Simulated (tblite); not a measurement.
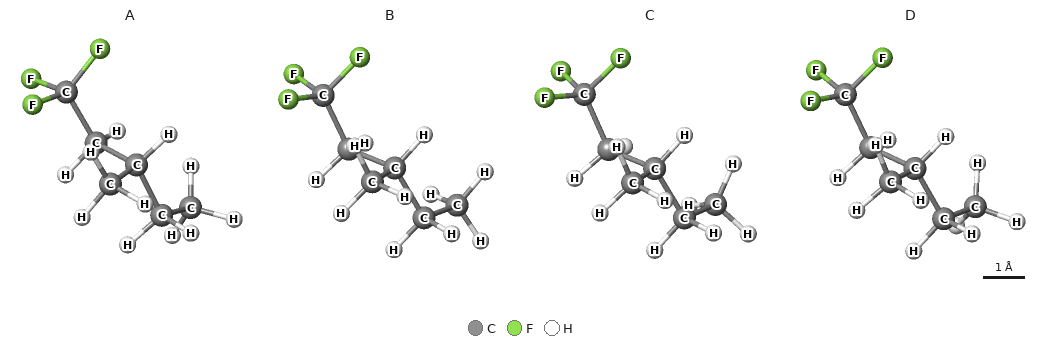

4 geometries from one relaxation of C6H11F3, in shuffled order. Style: ball-and-stick. Shown from a free direction.

These are results of GFN2-xTB geometry optimisation, gas phase (tblite 0.8.0), not measurements. 

Put them in the order of the run, from the start to the converged end.

Answer. A, D, C, B. They are steps 0, 30, 52, 116, at +0.684 eV, +0.093 eV, +0.039 eV relative to the last. After 116 geometry steps the energy has fallen by 0.684 eV. An H atom moves most after the best rigid fit: 1.04 Å. Largest moves by element: H 1.04 Å, C 0.23 Å, F 0.21 Å. Among the contacts that change: C–F 1.398 → 1.347 Å, C–H 1.136 → 1.087 Å, C–C 1.491 → 1.535 Å, C–F 1.377 → 1.342 Å. Bond angles that change, for instance: F–C–F 113.4° → 106.4°, C–C–H 116.8° → 110.5°, C–C–H 104.0° → 110.0°. Groups turn about C–C by about 55°.

Run time: the GFN2-xTB geometry optimisation behind this (20 atoms in its input) took 1.3 s of wall time on one thread of Arm Neoverse N1, with a peak memory of 0.18 GiB. The host was shared with other jobs.
